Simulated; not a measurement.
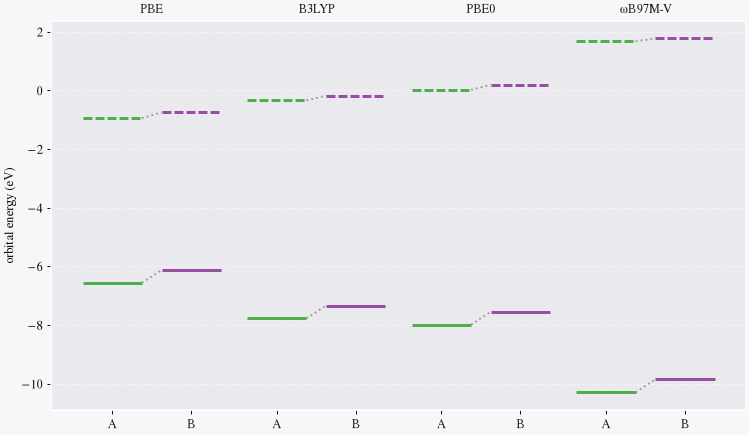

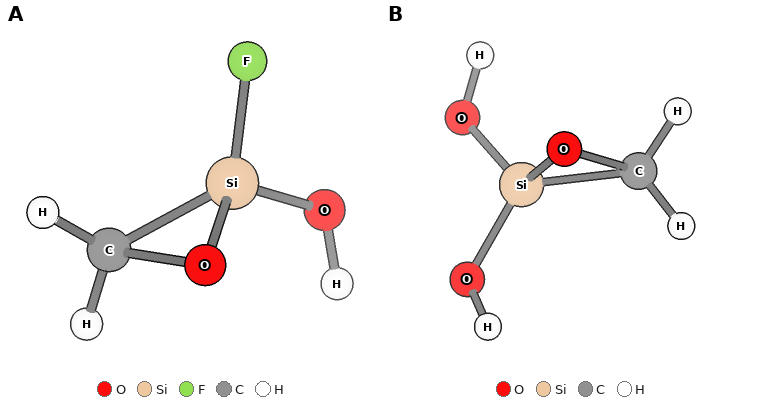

One change: A, CH₃FO₂Si (SMILES O[Si@@]1(F)CO1), becomes B, CH₄O₃Si (SMILES O[Si]1(O)CO1). F on Si is replaced by OH. HOMO (solid) and LUMO (dashed) computed in def2-TZVPP at PBE0-D4/def2-TZVP geometries, both minima by their frequencies, gas phase. Empty levels above zero depend strongly on the basis.

> What does the change do to HOMO and LUMO?

PBE: the HOMO rises by 0.43 eV, the LUMO rises by 0.20 eV, and the separation goes from 5.61 to 5.38 eV. B3LYP: the HOMO rises by 0.44 eV, the LUMO rises by 0.17 eV, and the separation goes from 7.43 to 7.16 eV. PBE0: the HOMO rises by 0.44 eV, the LUMO rises by 0.18 eV, and the separation goes from 8.01 to 7.74 eV. ωB97M-V: the HOMO rises by 0.44 eV, the LUMO rises by 0.10 eV, and the separation goes from 11.97 to 11.63 eV.

> Do the functionals agree on the effect?

They agree on the direction for both levels; the HOMO shift lies between 0.43 and 0.44 eV and the LUMO shift between 0.10 and 0.20 eV, while the separations themselves differ by up to 6.4 eV between functionals.
